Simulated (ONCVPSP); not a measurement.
# An ONCV potential for bismuth, from input to tests

Do these settings give a usable potential? It is generated, then checked for transferability, scattering, ghosts and hardness.

Method: ONCVPSP 4.0.1, LDA (Perdew-Wang 92), scalar-relativistic.

**1. The atom and the settings**

The settings as typed:

| Item | Value |
| --- | --- |
| element | bismuth (Bi, Z = 83) |
| type | optimised norm-conserving Vanderbilt (ONCV) |
| frozen core | [Xe] 4f14 |
| valence charge | 15 |
| reference configuration | 5d10 6s1 6p4 |
| partial waves | 6s: rc 1.65 bohr, ncon 4, nbas 7, qcut 3.3 1/bohr, 3 projectors, debl 3.5 Ha; 6p: rc 2.30 bohr, ncon 4, nbas 7, qcut 3.1 1/bohr, 2 projectors, debl 0.6 Ha; 5d: rc 1.15 bohr, ncon 5, nbas 9, qcut 7.2 1/bohr, 2 projectors, debl 0.4 Ha |
| local potential | polynomial inside 0.90 bohr (lpopt 5, dvloc0 6 Ha) |
| core correction | Teter function, fcfact 4.75, rcfact 1.4 |

An earlier all-electron run gives the scale for the radii.

All-electron outer shells of the reference configuration (LDA (PZ), scalar-relativistic, ld1.x):

```csv
shell,level (eV),outermost node (bohr),outermost maximum (bohr)
4f,-154.71,–,0.34
5p,-97.68,0.48,0.86
5d,-28.79,0.51,1.03
6s,-15.80,0.98,1.86
6p,-5.43,1.14,2.41
```

**2. Generating the potential**

Bi.dat

```
# ATOM AND REFERENCE CONFIGURATION
# atsym  z   nc   nv     iexc    psfile
  Bi 83.00   12    3  -001012      upf
#
#   n    l    f
    1    0    2.00
    2    0    2.00
    2    1    6.00
    3    0    2.00
    3    1    6.00
    3    2   10.00
    4    0    2.00
    4    1    6.00
    4    2   10.00
    4    3   14.00
    5    0    2.00
    5    1    6.00
    5    2   10.00
    6    0    1.00
    6    1    4.00
#
# PSEUDOPOTENTIAL AND OPTIMIZATION
# lmax
    2
#
#   l,   rc,      ep,       ncon, nbas, qcut
    0    1.65    0.00    4    7    3.30
    1    2.30    0.00    4    7    3.10
    2    1.15    0.00    5    9    7.20
#
# LOCAL POTENTIAL
# lloc, lpopt,  rc(5),   dvloc0
    4    5    0.90    6.00
#
# VANDERBILT-KLEINMAN-BYLANDER PROJECTORs
# l, nproj, debl
    0    3    3.50
    1    2    0.60
    2    2    0.40
#
# MODEL CORE CHARGE
# icmod, fcfact, rcfact
    3    4.75    1.40
#
# LOG DERIVATIVE ANALYSIS
# epsh1, epsh2, depsh
   -3.00    5.00    0.02
#
# OUTPUT GRID
# rlmax, drl
    6.00    0.01
#
# TEST CONFIGURATIONS
# ncnf
    4
# nvcnf
#   n    l    f
    3
    5    2   10.00
    6    0    2.00
    6    1    3.00
#
    3
    5    2   10.00
    6    0    2.00
    6    1    2.00
#
    3
    5    2   10.00
    6    0    2.00
    6    1    1.00
#
    3
    5    2   10.00
    6    0    1.00
    6    1    3.00
#
```

Launch:

```bash
$ oncvpsp.x < Bi.dat > Bi.out
```

The output, Bi.out (without the consistency checks and plot data):

```text
ONCVPSP  (Optimized Norm-Conservinng Vanderbilt PSeudopotential)
scalar-relativistic version 4.0.1

#   n    l    f        energy (Ha)
    1    0    2.00    -3.3302178E+03
    2    0    2.00    -5.9844584E+02
    2    1    6.00    -5.1202009E+02
    3    0    2.00    -1.4449364E+02
    3    1    6.00    -1.1981185E+02
    3    2   10.00    -9.5012924E+01
    4    0    2.00    -3.3186477E+01
    4    1    6.00    -2.5099394E+01
    4    2   10.00    -1.5863186E+01
    4    3   14.00    -5.6854585E+00
    5    0    2.00    -5.8714175E+00
    5    1    6.00    -3.5898505E+00
    5    2   10.00    -1.0583768E+00
    6    0    1.00    -5.8046346E-01
    6    1    4.00    -1.9932261E-01

Reference configufation results
  iterations    22
  all-electron total energy (Ha)   -2.15189365D+04

Begin loop to  construct optimized pseudo wave functions
and semi-local pseudopoentials for all angular momenta

   Wellstate for l =  0  n =  8
     eigenvalue =   2.9195
     asymptotic potential =   3.4195
     half-point radius =  3.3128

   Wellstate for l =  0  n =  9
     eigenvalue =   6.4195
     asymptotic potential =   6.9195
     half-point radius =  3.0934

Calculating optimized projector #   1

 for l=   0

    Fraction of norm inside rc  0.251528
    Optimizing pswf for qcut=   3.31 a_B^-1,  ecut=   5.46 Ha
    Residual kinetic energy error=  6.52D-03 Ha

    Energy error per electron        Cutoff
         Ha          eV             Ha
         0.01000     0.27211        5.07
         0.00100     0.02721       32.58
         0.00010     0.00272       45.72
         0.00001     0.00027       68.13

Calculating optimized projector #   2

 for l=   0

    Fraction of norm inside rc  0.094889
    Optimizing pswf for qcut=   3.31 a_B^-1,  ecut=   5.46 Ha
    Residual kinetic energy error=  1.51D-01 Ha

    Energy error per electron        Cutoff
         Ha          eV             Ha
         0.01000     0.27211       41.52
         0.00100     0.02721       60.97
         0.00010     0.00272       70.60
         0.00001     0.00027      105.79

Calculating optimized projector #   3

 for l=   0

    Fraction of norm inside rc  0.065169
    Optimizing pswf for qcut=   3.31 a_B^-1,  ecut=   5.46 Ha
    Residual kinetic energy error=  4.80D-01 Ha

    Energy error per electron        Cutoff
         Ha          eV             Ha
         0.01000     0.27211       28.39
         0.00100     0.02721       78.80
         0.00010     0.00272       92.91
         0.00001     0.00027      139.48

   Wellstate for l =  1  n =  7
     eigenvalue =   0.4007
     asymptotic potential =   0.9007
     half-point radius =  5.7951

Calculating optimized projector #   1

 for l=   1

    Fraction of norm inside rc  0.305223
    Optimizing pswf for qcut=   3.11 a_B^-1,  ecut=   4.82 Ha
    Residual kinetic energy error=  2.55D-03 Ha

    Energy error per electron        Cutoff
         Ha          eV             Ha
         0.01000     0.27211        1.97
         0.00100     0.02721        7.35
         0.00010     0.00272       22.73
         0.00001     0.00027       27.54

Calculating optimized projector #   2

 for l=   1

    Fraction of norm inside rc  0.174394
    Optimizing pswf for qcut=   3.11 a_B^-1,  ecut=   4.82 Ha
    Residual kinetic energy error=  3.27D-03 Ha

    Energy error per electron        Cutoff
         Ha          eV             Ha
         0.01000     0.27211        3.11
         0.00100     0.02721        8.93
         0.00010     0.00272       33.14
         0.00001     0.00027       39.62

WARNING wellstate: negative energy specified for n= 6 l=  2
WARNING scattering state with energy  0.25000000
WARNING will be used for the first projector

   Wellstate for l =  2  n =  6
     eigenvalue =   0.2500
     asymptotic potential =   0.7500
     half-point radius =  5.8109

Calculating optimized projector #   1

 for l=   2

    Fraction of norm inside rc  0.483222
    Optimizing pswf for qcut=   7.20 a_B^-1,  ecut=  25.90 Ha
    Residual kinetic energy error=  1.12D-03 Ha

    Energy error per electron        Cutoff
         Ha          eV             Ha
         0.01000     0.27211       20.65
         0.00100     0.02721       26.88
         0.00010     0.00272      118.31
         0.00001     0.00027      210.78

Calculating optimized projector #   2

 for l=   2

    Fraction of norm inside rc  0.035796
    Optimizing pswf for qcut=   7.20 a_B^-1,  ecut=  25.90 Ha
    Residual kinetic energy error=  1.74D-04 Ha

    Energy error per electron        Cutoff
         Ha          eV             Ha
         0.01000     0.27211       15.72
         0.00100     0.02721       21.65
         0.00010     0.00272       29.32
         0.00001     0.00027      248.27

Construct Vanderbilt / Kleinmman-Bylander projectors

B matrix Hermiticity error, ll=   0
   1   2   -3.5349E-04
   1   3    6.6050E-04
   2   3    2.8480E-04

  Orthonormal projector coefficients -3.2360E+01  2.1073E+01  3.2267E+00

B matrix Hermiticity error, ll=   1
   1   2    3.3364E-05

  Orthonormal projector coefficients  8.3618E+00  1.2281E+00

B matrix Hermiticity error, ll=   2
   1   2    1.4947E-04

  Orthonormal projector coefficients  1.7090E+01  4.8575E+00

Model core correction analysis
  based on d2Exc/dn_idn_j

d2excae - all-electron derivatives

   -1.923729D-02   -9.040532D-03   -4.074343D-03
   -9.040235D-03   -2.047749D-02   -1.572388D-02
   -4.074224D-03   -1.572361D-02   -1.858099D-02

d2excps - pseudofunction derivatives with no core correction

   -3.170842D-02   -1.178659D-02   -5.043411D-03
   -1.178638D-02   -2.171450D-02   -1.640465D-02
   -5.043343D-03   -1.640445D-02   -1.888282D-02

rms 2nd derivative error    4.410060E-03

rmatch, rhocmatch    1.0224   10.3707

Teter function model core charge with specified parameters

d2excps - pseudofunction derivatives with core correction

   -2.094646D-02   -9.929486D-03   -4.473675D-03
   -9.929176D-03   -2.081860D-02   -1.608989D-02
   -4.473559D-03   -1.608965D-02   -1.876594D-02

rms 2nd derivative error    7.629724E-04

Pseudoatom total energy  -71.158899

Diagnostic tests using Vanderbilt-Kleinman-Bylander pseudopotentials
  1 or more projectors used as specified by nproj input data

   l    rcore       rmatch      e in        delta e   norm test  slope test

   0   1.6598297   1.7102258  -0.5804635  -0.0000003   1.0000679   1.0000434
   0   1.6598297   1.7102258   2.9195365   0.0000071   1.0004457   1.0004457
   0   1.6598297   1.7102258   6.4195365   0.0001442   1.0005359   1.0005359

   1   2.3064948   2.3765250  -0.1993226  -0.0000000   1.0000327   0.9999288
   1   2.3064948   2.3765250   0.4006774   0.0000021   1.0001369   1.0001369

   2   1.1523561   1.1873442  -1.0583768   0.0000124   1.0001937   1.0002439
   2   1.1523561   1.1873442   0.2500000   0.0000395   1.0004673   1.0004673

 Testing for bound ghosts
   n   l    E NL Schr. Eq   E Basis Diag.   E Cutoff

       0                      -11.639696     94.30  WARNING - GHOST(-)
       0                       -5.303009     94.30  WARNING - GHOST(-)
   1   0       -0.580464       -0.574444     94.30

       1                       -4.974171     41.47  WARNING - GHOST(-)
   2   1       -0.199323       -0.195041     41.47

   3   2       -1.058364       -1.053589    333.24

 Testing for highly-localized positive-energy ghosts
       l    <radius>/rc     E Basis Diag.   E Cutoff

       0        0.249186       18.093867     94.30  WARNING - GHOST(+)

Test configuration 0

   n   l     f        eae           eps        diff
   1   0  2.0000-3330.21780642
   2   0  2.0000 -598.44583929
   2   1  6.0000 -512.02008690
   3   0  2.0000 -144.49364313
   3   1  6.0000 -119.81184572
   3   2 10.0000  -95.01292366
   4   0  2.0000  -33.18647686
   4   1  6.0000  -25.09939368
   4   2 10.0000  -15.86318577
   4   3 14.0000   -5.68545852
   5   0  2.0000   -5.87141746
   5   1  6.0000   -3.58985053
   5   2 10.0000   -1.05837683   -1.05836439    1.24D-05
   6   0  1.0000   -0.58046346   -0.58046380   -3.44D-07
   6   1  4.0000   -0.19932261   -0.19932266   -4.71D-08

    Total energies and differences
      AE_ref= -2.15189365D+04  AE_tst= -2.15189365D+04  dif=  0.00D+00
      PS_ref= -7.11588995D+01  PS_tst= -7.11588995D+01  dif= -4.26D-14
      PSP excitation error=  4.26D-14

Test configuration 1

   n   l     f        eae           eps        diff
   1   0  2.0000-3330.15245566
   2   0  2.0000 -598.38156257
   2   1  6.0000 -511.95593054
   3   0  2.0000 -144.42885564
   3   1  6.0000 -119.74708189
   3   2 10.0000  -94.94825476
   4   0  2.0000  -33.12155303
   4   1  6.0000  -25.03450823
   4   2 10.0000  -15.79836772
   4   3 14.0000   -5.62067486
   5   0  2.0000   -5.80742995
   5   1  6.0000   -3.52647088
   5   2 10.0000   -0.99915966   -0.99811103    1.05D-03
   6   0  2.0000   -0.54235648   -0.54216340    1.93D-04
   6   1  3.0000   -0.17524314   -0.17530594   -6.28D-05

    Total energies and differences
      AE_ref= -2.15189365D+04  AE_tst= -2.15193107D+04  dif= -3.74D-01
      PS_ref= -7.11588995D+01  PS_tst= -7.15329925D+01  dif= -3.74D-01
      PSP excitation error= -6.88D-05

Test configuration 2

   n   l     f        eae           eps        diff
   1   0  2.0000-3330.45571486
   2   0  2.0000 -598.68382198
   2   1  6.0000 -512.25827829
   3   0  2.0000 -144.73086746
   3   1  6.0000 -120.04910291
   3   2 10.0000  -95.25023556
   4   0  2.0000  -33.42340993
   4   1  6.0000  -25.33634686
   4   2 10.0000  -16.10016945
   4   3 14.0000   -5.92243802
   5   0  2.0000   -6.10871166
   5   1  6.0000   -3.82762216
   5   2 10.0000   -1.29879103   -1.29654201    2.25D-03
   6   0  2.0000   -0.82506670   -0.82482835    2.38D-04
   6   1  2.0000   -0.43042884   -0.43053260   -1.04D-04

    Total energies and differences
      AE_ref= -2.15189365D+04  AE_tst= -2.15190113D+04  dif= -7.47D-02
      PS_ref= -7.11588995D+01  PS_tst= -7.12333421D+01  dif= -7.44D-02
      PSP excitation error= -2.91D-04

Test configuration 3

   n   l     f        eae           eps        diff
   1   0  2.0000-3330.80829073
   2   0  2.0000 -599.03446842
   2   1  6.0000 -512.60908759
   3   0  2.0000 -145.08096191
   3   1  6.0000 -120.39921226
   3   2 10.0000  -95.60028234
   4   0  2.0000  -33.77311502
   4   1  6.0000  -25.68600307
   4   2 10.0000  -16.44974295
   4   3 14.0000   -6.27191748
   5   0  2.0000   -6.45693788
   5   1  6.0000   -4.17541226
   5   2 10.0000   -1.64347395   -1.63924213    4.23D-03
   6   0  2.0000   -1.14360653   -1.14326055    3.46D-04
   6   1  1.0000   -0.71819985   -0.71831882   -1.19D-04

    Total energies and differences
      AE_ref= -2.15189365D+04  AE_tst= -2.15184395D+04  dif=  4.97D-01
      PS_ref= -7.11588995D+01  PS_tst= -7.06611541D+01  dif=  4.98D-01
      PSP excitation error= -6.79D-04

Test configuration 4

   n   l     f        eae           eps        diff
   1   0  2.0000-3330.52308138
   2   0  2.0000 -598.75009564
   2   1  6.0000 -512.32442330
   3   0  2.0000 -144.79766266
   3   1  6.0000 -120.11587276
   3   2 10.0000  -95.31691071
   4   0  2.0000  -33.49033293
   4   1  6.0000  -25.40322770
   4   2 10.0000  -16.16697872
   4   3 14.0000   -5.98920783
   5   0  2.0000   -6.17458799
   5   1  6.0000   -3.89282620
   5   2 10.0000   -1.35966809   -1.35848733    1.18D-03
   6   0  1.0000   -0.86512386   -0.86505925    6.46D-05
   6   1  3.0000   -0.45864625   -0.45865316   -6.91D-06

    Total energies and differences
      AE_ref= -2.15189365D+04  AE_tst= -2.15186107D+04  dif=  3.26D-01
      PS_ref= -7.11588995D+01  PS_tst= -7.08329525D+01  dif=  3.26D-01
      PSP excitation error= -1.45D-04
```

It took 3.7 s on 1 thread, shared host.

The projector energies used in the d channel were -1.058, 0.250 Ha; the program set a typed value aside.

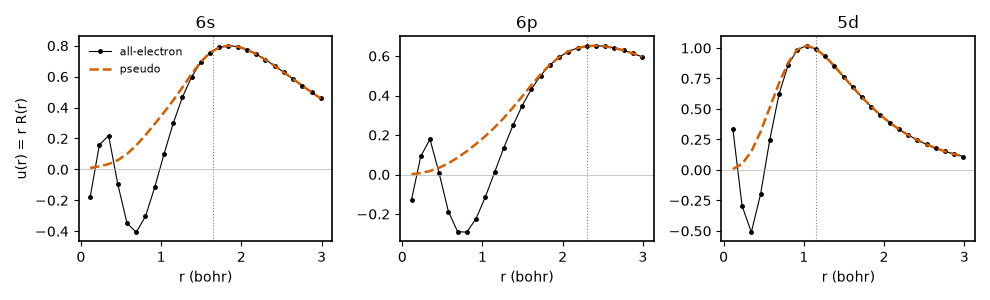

Bound waves of the atom and their pseudo partners (6s, 6p, 5d), with the matching radii dotted. The curves join 26 sampled radii, too few to resolve the innermost nodes.

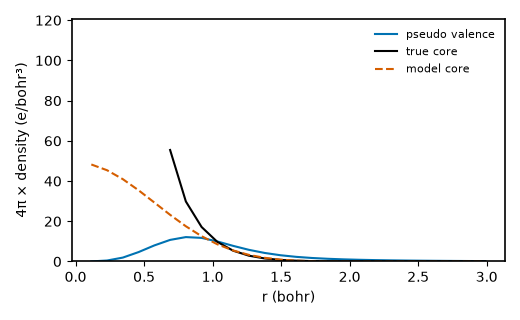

Valence density, true core and model core. The true core is left out near the nucleus, where the program caps it.

**3. Transferability, from the output's test configurations**

The tests as a table, with energies relative to 5d10 6s1 6p4.

| valence configuration | charge | ΔE all-electron (eV) | error AE − PS (meV) |
| --- | --- | --- | --- |
| 5d10 6s2 6p3 | 0 | -10.181 | -1.9 |
| 5d10 6s2 6p2 | +1 | -2.034 | -7.9 |
| 5d10 6s2 6p1 | +2 | 13.526 | -18 |
| 5d10 6s1 6p3 | +1 | 8.866 | -3.9 |

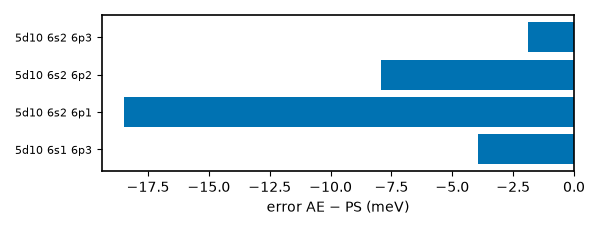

Error of the potential in each test configuration.

**4. Scattering by logarithmic derivatives**

Taken from the files of the generation run. The phase is arctan(r·R′/R) of the radial function R, unwrapped, with energies in Ha. A pole is an energy at which the radial function vanishes at the test radius. The pseudo phase is shifted by a multiple of π to meet the all-electron one at the reference energy. Levels narrower than the energy grid can be missing from the poles. The last column is the largest difference on the grid between −0.5 and +0.5 Ha.

| channel | radius (bohr) | reference (Ha) | poles AE | poles PS | window around the reference with phases within 0.05 rad (Ha) | largest difference near zero (rad) |
| --- | --- | --- | --- | --- | --- | --- |
| s | 1.68 | -0.58 | 3.83 | 3.83 | the whole range | 0.000 |
| p | 2.33 | -0.20 | 1.47 | 1.45, 4.25 | below 2.6 | 0.000 |
| d | 1.17 | -1.06 | 3.72 | 3.71 | the whole range | 0.000 |

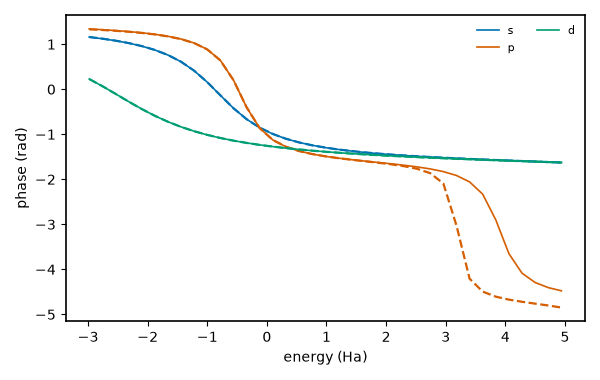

Phases by channel: all-electron solid, pseudo dashed.

**5. Convergence and ghost test**

Read off the output, the cutoffs (Ha) at which the residual kinetic energy of the hardest occupied pseudo-wave falls to 1 and 0.1 mHa per electron: 33 Ha and 118 Ha.

The program's own ghost test: GHOST(-) flagged for s at -316.7 eV, s at -144.3 eV, p at -135.4 eV; GHOST(+) flagged for s at 492.4 eV.

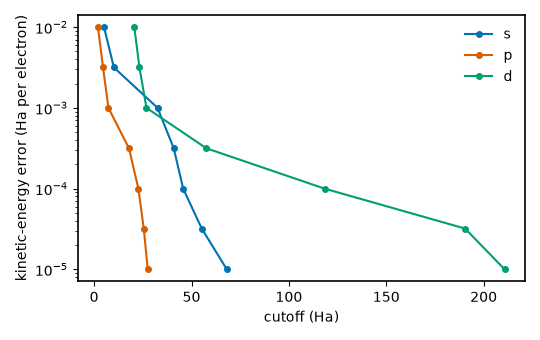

Convergence profile of the first projector's wave in each channel.

**6. Results**

| quantity | value |
| --- | --- |
| cutoffs for 1 and 0.1 mHa per electron, occupied waves | 33 Ha and 118 Ha |
| bound ghosts | s at -316.73 eV, s at -144.30 eV, p at -135.35 eV |
| GHOST(+) flags | s at 492 eV |
| largest test error (AE − PS) | -18 meV, for 5d10 6s2 6p1 |
| largest phase difference near zero energy, channels read | 0.000 rad |
| rms error of d²Exc/dn², without and with the model core | 4.41 and 0.76 mHa |
| projector energies reset by the program | d: -1.058, 0.250 Ha |

**Reading.** It has a bound ghost (s, p), a state that the atom doesn't have, and that rules the file out. By total energies transferability is good: the largest error is 18 meV on 13.5 eV, for 5d10 6s2 6p1. Atomic tests can pass in spite of a ghost, since they solve only for the levels asked. The potential is of middling hardness: the looser tolerance needs 33 Ha. The tighter tolerance needs 118 Ha, and converged work needs a cutoff nearer that. At the looser tolerance the 6s wave is the slowest; 5d needs 27 Ha. Near zero energy the phases of the channels with partial waves agree within 0.001 rad. The program also flags highly localised states, GHOST(+) (s). All of this concerns the isolated atom, not yet a solid.
